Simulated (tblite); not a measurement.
## Run report: C7H7FNO (charge +1), frequency calculation

C7H7FNO, charge +1, SMILES CC#Cc1oc[n+](C)c1F, computed with GFN2-xTB harmonic vibrations, gas phase (tblite 0.8.0).

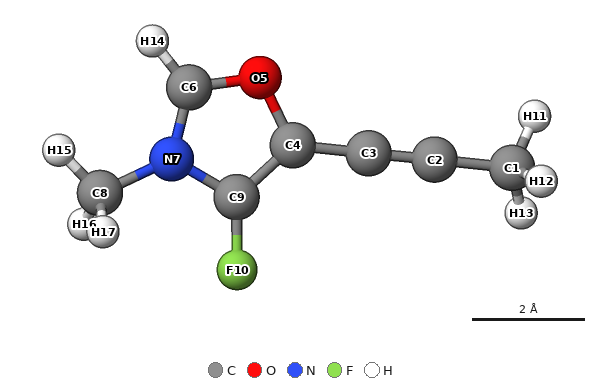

Figure 1. The structure as given in the input (ball-and-stick view, seen at a tilt; atoms are numbered from 1 in the order of the input). Bond lengths as drawn: C–C 1.21 to 1.42 Å, C–F 1.31 Å, C–H 1.07 to 1.09 Å, C–N 1.32 to 1.44 Å and C–O 1.30 to 1.36 Å.

Input file:
```
{"job": {"kind": "ir", "xc": "GFN2-xTB", "basis": "xTB"}, "charge": 1, "multiplicity": 1}
C      4.105682    -0.498177    -0.435569
C      2.736945    -0.220598    -0.156937
C      1.571744     0.003556     0.076487
C      0.233280     0.274888     0.346209
O     -0.182782     1.469704     0.845016
C     -1.477452     1.432957     0.993061
N     -1.971029     0.263744     0.618260
C     -3.341104    -0.176567     0.629528
C     -0.903829    -0.492408     0.201258
F     -1.078000    -1.713333    -0.231480
H      4.657936     0.433150    -0.554756
H      4.540549    -1.064883     0.388264
H      4.187673    -1.089101    -1.347355
H     -2.018794     2.277869     1.378393
H     -3.973877     0.605108     1.041127
H     -3.662221    -0.413602    -0.386159
H     -3.431719    -1.080277     1.234205
```

The first line tells a small driver script what to run in tblite; the rest is the geometry in Å.

Launch command:
```bash
OMP_NUM_THREADS=1 python <driver script> task.json out
```

Output:
```
mode    cm-1     km/mol
  1     -28.9      0.34
  2      43.0      0.52
  3      74.8      5.04
  4      78.7      9.07
  5     193.4      0.10
  6     235.6      5.08
  7     272.9      0.97
  8     304.5      0.94
  9     314.6      1.48
 10     350.3      0.62
 11     407.8      1.51
 12     445.2      2.85
 13     530.3      8.61
 14     611.5     13.39
 15     634.5      5.72
 16     682.1     10.14
 17     734.0     19.33
 18     751.3      1.75
 19     953.8     64.78
 20     981.3     23.73
 21     996.7     25.04
 22    1036.8     21.38
 23    1073.4     18.31
 24    1090.3      1.28
 25    1129.5     29.22
 26    1153.5      9.47
 27    1282.2     67.98
 28    1305.2     17.23
 29    1362.4    103.17
 30    1393.0     23.21
 31    1394.3     20.06
 32    1395.4     32.81
 33    1414.4     27.35
 34    1417.4      3.24
 35    1431.6     44.13
 36    1517.5     44.19
 37    1625.8    152.17
 38    2326.7    869.70
 39    3004.7      1.11
 40    3012.1      4.32
 41    3016.8      2.16
 42    3021.0      2.26
 43    3025.6      4.03
 44    3070.3      0.36
 45    3145.8    111.09
```

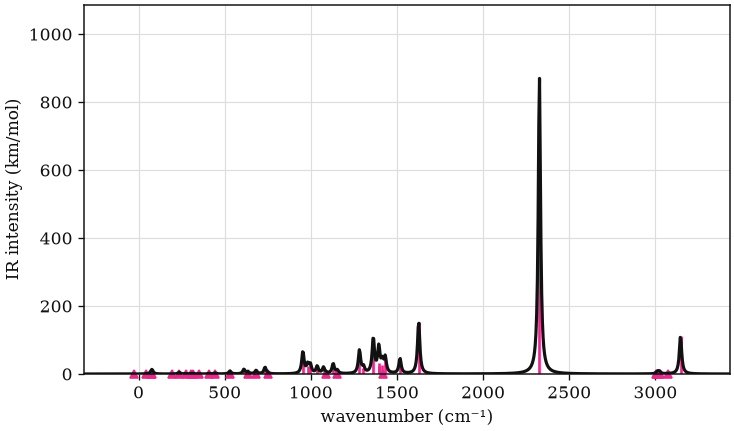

Figure 2. Harmonic infrared spectrum, unscaled: sticks (degenerate modes added up, dark ones marked on the axis) with a Lorentzian envelope of 16 cm⁻¹ full width, scaled to the tallest stick; imaginary modes are drawn at negative wavenumbers. 45 modes from 29i to 3146 cm⁻¹, 1 imaginary beyond 8i (29i cm⁻¹): not a clean minimum; so soft a mode can be a shallow saddle, an incomplete relaxation or noise of the force constants. The strongest line is at 2327 cm⁻¹ (870 km/mol).

Key numbers:

| quantity | value |
| --- | --- |
| outcome | converged |
| total energy | −810.8507 eV |
| zero-point energy | 77.5430 kcal/mol |
| hardware | 1 CPU thread, shared host |
| peak memory | 0.18 GiB |
